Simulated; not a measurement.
# C2H3NO: rigid scan of one bond length from a Python script

How does the energy of C2H3NO change as one bond is stretched? Wanted for C2H3NO: a rigid scan of one bond length.

Computed with the Python package of the program. Level of theory: B3LYP/6-31G*.

## (1) Starting point

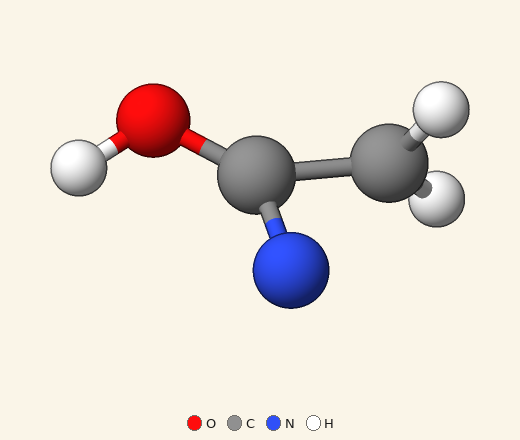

The structure that the script starts from, seen from a chosen angle (oxygen red, carbon grey, nitrogen blue, hydrogen white).

No structure file is read: the coordinates are typed or built in the script.

## (2) Script

Input file scan_c2h3no.py:

```python
'''Potential curve of C2H3NO along one bond.'''

import logging
import sys

import dft as az
import numpy as np

logging.basicConfig(stream=sys.stdout, format='[%(levelname)s] %(message)s')
log = logging.getLogger('run')
log.setLevel(logging.INFO)

BASIS_SET = '6-31G*'
FUNCTIONAL = 'b3lyp'

molecule = (
    az.Crystal.molecule()
    .atom('O', (-1.1997, -0.3367, -0.9744))
    .atom('C', (-0.1331, -0.1657, -0.3217))
    .atom('N', (1.0417, -0.4843, -0.4115))
    .atom('C', (0.3713, 0.4315, 0.8471))
    .atom('H', (-1.0685, -0.81, -1.8109))
    .atom('H', (0.6929, 1.441, 0.8527))
    .atom('H', (0.3567, -0.1438, 1.7729))
)

symbols = [site.symbol for site in molecule.cartesian_sites]
start = np.array([site.position_ang for site in molecule.cartesian_sites])
axis = (start[5] - start[3]) / np.linalg.norm(start[5] - start[3])
moving = [5]
lengths, energies = [0.932, 0.975, 1.017, 1.06, 1.102, 1.144, 1.187, 1.25], []
for length in lengths:
    xyz = start.copy()
    xyz[moving] += (length - np.linalg.norm(start[5] - start[3])) * axis
    point = az.Crystal.molecule()
    for symbol, place in zip(symbols, xyz):
        point = point.atom(symbol, place.tolist())
    model = (
        point.calculation()
        .basis(gaussian=BASIS_SET)  # the orbital basis, by name
        .functional(FUNCTIONAL)
    )
    report = model.run(threads=1, pin='off').report
    energies.append(report['free_energy_ev'])
    log.info(f'r = {length:6.3f} A  E = {energies[-1]:.5f} eV  <S^2> = {abs(report["mean_field"]["state"]["spin_squared"]):.3f}')

# quartic fit about the minimum
fit = np.polynomial.Polynomial.fit(lengths, np.array(energies) - min(energies), 4).convert()
roots = [r.real for r in fit.deriv().roots() if abs(r.imag) < 1e-9 and fit.deriv(2)(r.real) > 0]
r_e = min(roots, key=lambda r: abs(r - lengths[int(np.argmin(energies))]))
log.info(f'minimum of the fit at {r_e:.4f} A, force constant {fit.deriv(2)(r_e):.2f} eV/A^2')
```

## (3) The input behind the calls

The engine receives this input (first run):

```yaml
crystal:
  periodic: [false, false, false]
  atoms:
    - { symbol: O, position_ang: [-1.1997, -0.3367, -0.9744] }
    - { symbol: C, position_ang: [-0.1331, -0.1657, -0.3217] }
    - { symbol: "N", position_ang: [1.0417, -0.4843, -0.4115] }
    - { symbol: C, position_ang: [0.3713, 0.4315, 0.8471] }
    - { symbol: H, position_ang: [-1.0685, -0.81, -1.8109] }
    - { symbol: H, position_ang: [0.6541977278337893, 1.3195138564931912, 0.8520260798379018] }
    - { symbol: H, position_ang: [0.3567, -0.1438, 1.7729] }
basis:
  gaussian:
    orbitals: "6-31G*"
hamiltonian:
  xc: b3lyp
```

## (4) The run

Started as:

```bash
$ python scan_c2h3no.py
```

The program printed:

```text
[INFO] r =  0.932 A  E = -5656.54761 eV  <S^2> = 0.000
[INFO] r =  0.975 A  E = -5656.84861 eV  <S^2> = 0.000
[INFO] r =  1.017 A  E = -5657.02360 eV  <S^2> = 0.000
[INFO] r =  1.060 A  E = -5657.10692 eV  <S^2> = 0.000
[INFO] r =  1.102 A  E = -5657.11485 eV  <S^2> = 0.000
[INFO] r =  1.144 A  E = -5657.06619 eV  <S^2> = 0.000
[INFO] r =  1.187 A  E = -5656.97102 eV  <S^2> = 0.000
[INFO] r =  1.250 A  E = -5656.77087 eV  <S^2> = 0.000
[INFO] minimum of the fit at 1.0856 A, force constant 35.17 eV/A^2
```

Wall time 11 s (1 thread of Arm Neoverse V1, shared host); peak memory 0.19 GiB.

## (5) Inputs of later runs

The engine's inputs for some of the other runs:

Run 4, against run 1:

```diff
@@ -9 +9 @@
-    - { symbol: H, position_ang: [0.6541977278337893, 1.3195138564931912, 0.8520260798379018] }
+    - { symbol: H, position_ang: [0.6930506346607475, 1.4414728410759472, 0.852702622991605] }
```

Run 7, against run 1:

```diff
@@ -9 +9 @@
-    - { symbol: H, position_ang: [0.6541977278337893, 1.3195138564931912, 0.8520260798379018] }
+    - { symbol: H, position_ang: [0.73160000315312, 1.5624790210916504, 0.85337388065192] }
```

Run 8, against run 1:

```diff
@@ -9 +9 @@
-    - { symbol: H, position_ang: [0.6541977278337893, 1.3195138564931912, 0.8520260798379018] }
+    - { symbol: H, position_ang: [0.7507229182320134, 1.6225057088159753, 0.8537068667353833] }
```

## (6) What each run gave

The 8 runs, in the order started:

| run | distance (Å) | energy from run 5 (eV) | SCF cycles | CPU time (s) |
| --- | --- | --- | --- | --- |
| 1 | 0.93 | 0.5672 | 16 | 1.3 |
| 2 | 0.97 | 0.2662 | 16 | 1.3 |
| 3 | 1.02 | 0.0913 | 16 | 1.3 |
| 4 | 1.06 | 0.0079 | 16 | 1.3 |
| 5 | 1.10 | 0.0000 | 16 | 1.3 |
| 6 | 1.14 | 0.0487 | 17 | 1.4 |
| 7 | 1.19 | 0.1438 | 17 | 1.3 |
| 8 | 1.25 | 0.3440 | 18 | 1.3 |

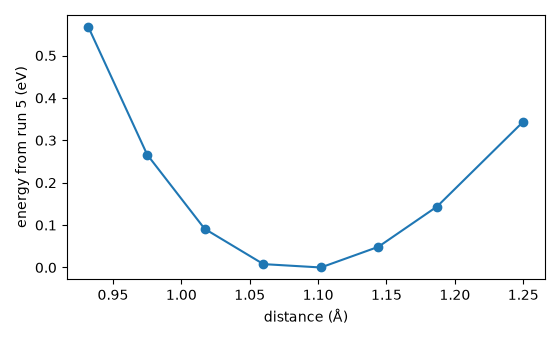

Energy against distance; lines join the points.

## (7) Results

| quantity | value |
| --- | --- |
| bond length at the fit's minimum | 1.0856 Å |
| runs compared | 8 |
| range of energy | 0.567 eV |
| lowest point, distance (Å) | 1.10 |

**Reading.** The curve has its lowest point inside the range, at 1.10. The ends stand 0.567 and 0.344 eV above it. The distance scanned is the script's pair 3, 5. Caveats:
- The rest of the molecule is held rigid at a force-field or estimated start geometry, and the basis set is modest; single-reference methods fail as a bond breaks.
- b3lyp holds the VWN-RPA fit, as in Gaussian; the form of ORCA and Turbomole is b3lyp5.
- The orbitals are restricted, so S² is zero by construction.
